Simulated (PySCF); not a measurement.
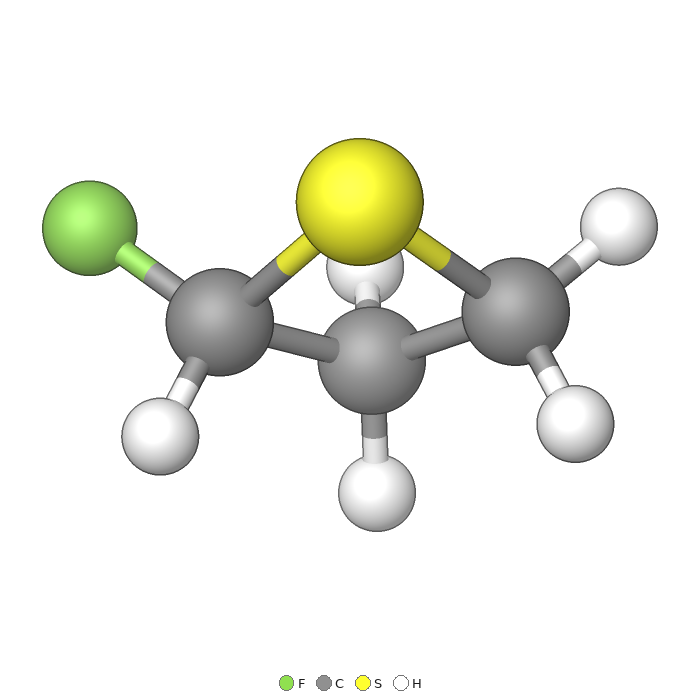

Ball-and-stick drawing of a structure.

Computed geometry: PBE0-D3(BJ)/def2-SVP optimisation. No frequency run is at hand to confirm it as a minimum.

### What is the molecular formula?

C₃H₅FS, 10 atoms: 3 carbon, 5 hydrogen, 1 fluorine and 1 sulfur.

### How many bonds of each kind are drawn?

5 C–H, 2 C–C, 2 C–S, 1 C–F.

### What is its SMILES?

F[C@H]1CCS1

The PBE0-D3(BJ)/def2-SVP geometry optimisation behind this (10 atoms in its input) took 24 s of wall time on one thread (processor not recorded).
